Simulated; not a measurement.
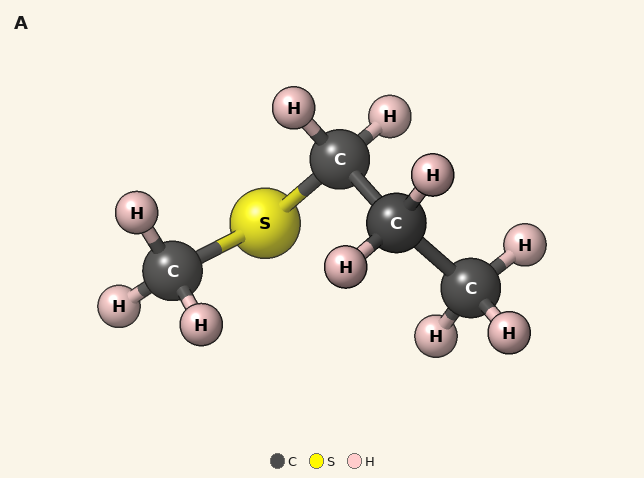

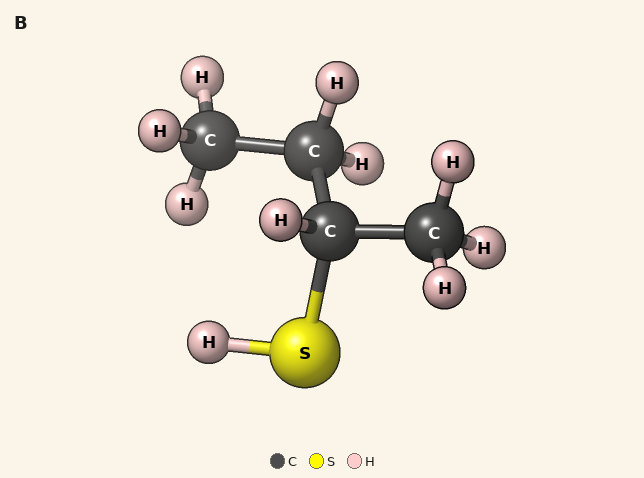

2 stationary structures of one formula. Geometries: PBE0-D4/def2-TZVP. Electronic energies: CCSD(T)/CBS (MP2 limit from def2-TZVPP and def2-QZVPP plus CCSD(T) − MP2), without zero-point energy. Each is one conformer, not always the lowest.

Which is lowest in energy, and by how much?

B is lowest (a minimum); A lies 0.124 eV above it (a minimum). A is `CCCSC`, B is `CC[C@H](C)S`.
